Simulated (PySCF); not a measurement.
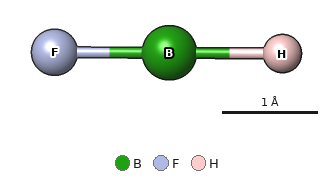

**Figure 1.** The structure as given in the input (ball-and-stick view, seen on its broad side).

**X-ray absorption calculation, with input and output: BHF (charge +1)**

The run: X-ray absorption calculation of BHF (Fluoroborane Ion), charge +1, SMILES [BH+]F. Method and program: core-valence-separated TDA BHandHLYP/aug-pcX-1 H:pcseg-1, K edges, non-relativistic, gas phase (PySCF 2.14.0).

The geometry comes from this level: PBE0-D3(BJ)/def2-SVP.

### Input file
```
{"job": {"kind": "xas", "xc": "BHandHLYP", "basis": {"default": "aug-pcX-1", "H": "pcseg-1"}}, "charge": 1, "multiplicity": 1}
B      0.056080    -0.209231    -0.181857
F      1.255082    -0.044070    -0.278462
H     -1.123366    -0.370410    -0.090185
```

The first line tells a small driver script what to run in PySCF; the rest is the geometry in Å.

Run as:
```bash
OMP_NUM_THREADS=1 python <driver script> task.json out
```

### Log
```
coarse grid: 2792 points
cycle   1  E = -124.8373168458  dE =  4.750e-01  |g| = 4.371e-01  |ddm| = 1.344e+00
cycle   2  E = -124.8522059647  dE = -1.489e-02  |g| = 4.822e-01  |ddm| = 5.096e-01
cycle   3  E = -124.8869235975  dE = -3.472e-02  |g| = 7.178e-02  |ddm| = 2.295e-01
cycle   4  E = -124.8875458493  dE = -6.223e-04  |g| = 6.960e-03  |ddm| = 3.660e-02
cycle   5  E = -124.8875555733  dE = -9.724e-06  |g| = 5.791e-04  |ddm| = 1.022e-02
final grid: 28184 points
cycle   6  E = -124.8952463489  dE = -3.612e-05  |g| = 2.076e-03  |ddm| = 1.050e-02
cycle   7  E = -124.8952466601  dE = -3.113e-07  |g| = 1.760e-03  |ddm| = 1.303e-03
cycle   8  E = -124.8952470362  dE = -3.761e-07  |g| = 4.116e-04  |ddm| = 9.228e-04
cycle   9  E = -124.8952470686  dE = -3.238e-08  |g| = 5.977e-05  |ddm| = 2.031e-04
cycle  10  E = -124.8952470695  dE = -9.270e-10  |g| = 7.720e-06  |ddm| = 7.731e-05
```

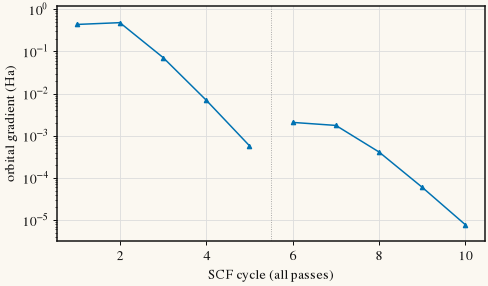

**Figure 2.** Convergence of the self-consistent field: orbital gradient against the SCF cycle. The dotted line marks the change from a coarse to the final integration grid. The first 5 cycles use a coarse grid, the final grid takes over at cycle 6, and the field converges after 10 cycles in all.

```
converged SCF energy = -124.8952470695

B K edge
   eV          f      from atoms
  189.858   0.11026   B0
  189.858   0.11026   B0
  194.806   0.00010   B0
  198.867   0.01658   B0
  200.502   0.02030   B0
  200.502   0.02030   B0
  201.419   0.00067   B0
  202.121   0.00000   B0

F K edge
   eV          f      from atoms
  685.534   0.02303   F1
  685.534   0.02303   F1
  688.780   0.01381   F1
  693.227   0.00569   F1
  694.471   0.00519   F1
  694.511   0.00138   F1
  694.511   0.00138   F1
  696.116   0.00001   F1
```

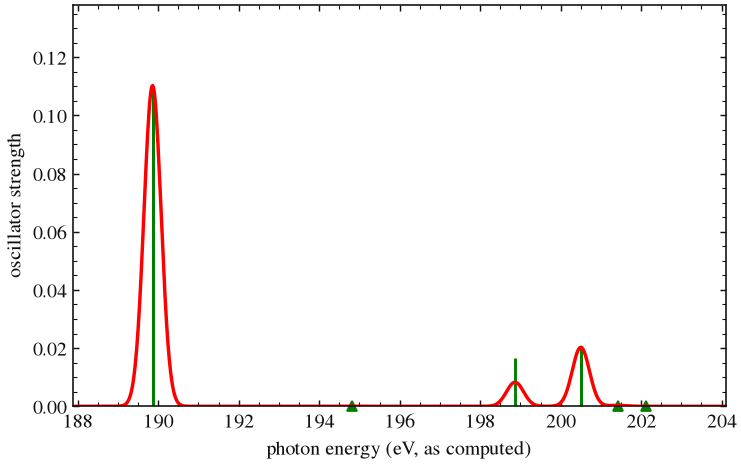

**Figure 3.** Core excitations at the B K edge, with a Gaussian envelope of 0.5 eV full width. The first lies at 189.86 eV, the strongest at 189.86 eV (f = 0.110).

### Key numbers

```csv
quantity,value
outcome,converged
total energy,−124.895247 hartree
HOMO,−23.82 eV
LUMO,−8.26 eV
hardware,"1 CPU thread, shared host"
wall time,1.3 s
peak memory,0.28 GiB
```

Hardware: one thread of AMD EPYC. The machine was shared with other jobs.
